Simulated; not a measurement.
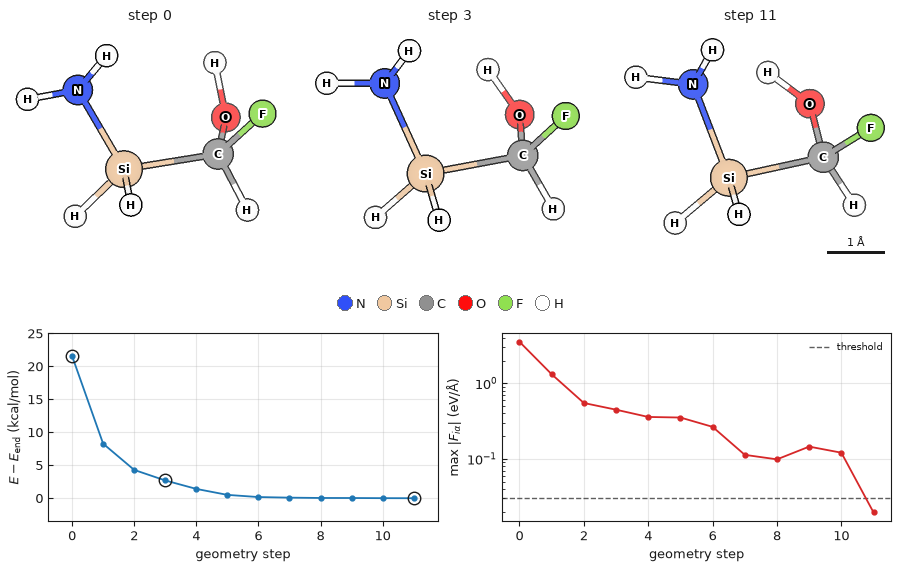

Frames of a relaxation of CH6FNOSi (coarse preliminary run), marked on the history of the run. A ball-and-stick model, seen at a tilt.

The start comes from a force field.

All numbers below come from an electronic-structure code, RKS PBE-D4/def2-SVP. (force threshold 0.03 eV/Å; at most 200 steps)

### What happens along the run?

The atom that moves furthest after the best rigid fit is an H atom (0.93 Å). By element the largest moves are H 0.93 Å, O 0.48 Å, F 0.37 Å, N 0.33 Å, Si 0.21 Å, C 0.12 Å. Near-neighbour distances that change, for instance: N–Si 1.650 → 1.771 Å, C–F 1.359 → 1.428 Å, C–Si 1.876 → 1.927 Å, H–Si 1.459 → 1.503 Å. Bond angles that change, for instance: N–Si–C 113.4° → 98.1°, Si–C–O 122.5° → 107.8°, N–Si–H 103.4° → 115.6°. Among other motions, groups turn about C–O by about 35°, N–Si by about 25°. After 11 geometry steps the energy has fallen by 21.6 kcal/mol. Largest force component: 3.5 eV/Å at the start, 0.02 eV/Å at the end. Cost: 17 s on 4 threads of Arm Neoverse V2, on a shared host. From step 0 to 3: an H atom moves most (0.49 Å), energy −18.9 kcal/mol. From step 3 to 11: an H atom moves most (0.52 Å), energy −2.70 kcal/mol.
